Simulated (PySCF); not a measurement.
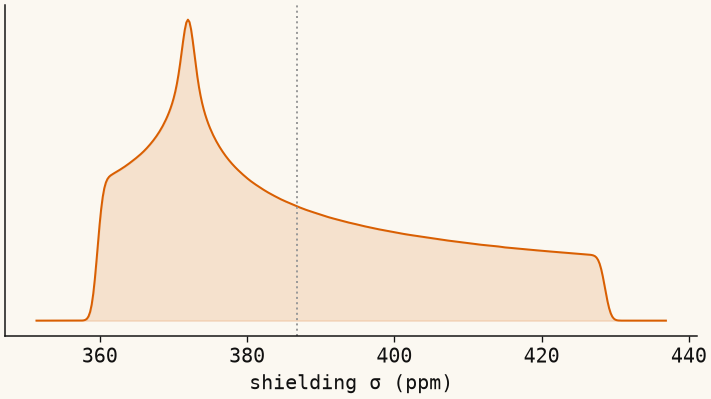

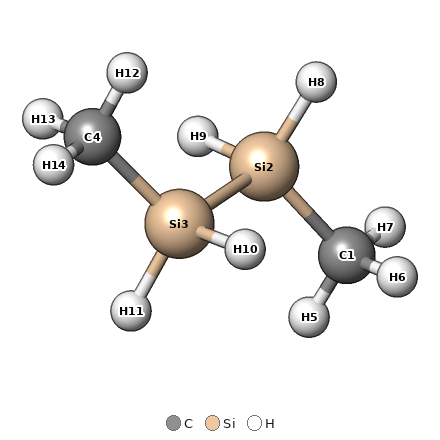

Static powder pattern (²⁹Si) from GIAO shielding tensors of C₂H₁₀Si₂, SMILES C[SiH2][SiH2]C, WP04/pcSseg-2 with PySCF 2.14.0, at a PBE0-D3(BJ)/def2-SVP geometry (no frequency check); absolute shielding, one fixed geometry of the isolated molecule without any motion, no dipolar terms. The dotted line is the isotropic value; skew is 3(σiso − σ22)/span.

The pattern belongs to Si3. Give the principal values, span and skew.

Si3: σ11, σ22, σ33 = 360, 372, 429 ppm, isotropic 387, span 69 ppm, skew 0.64.

Note: one conformer of a flexible molecule.

Time and hardware: the WP04/pcSseg-2 NMR shielding run behind this (14 atoms in its input) took 39 s of wall time on one thread of Arm Neoverse V1, with a peak memory of 1.3 GiB. The host was shared with other jobs.
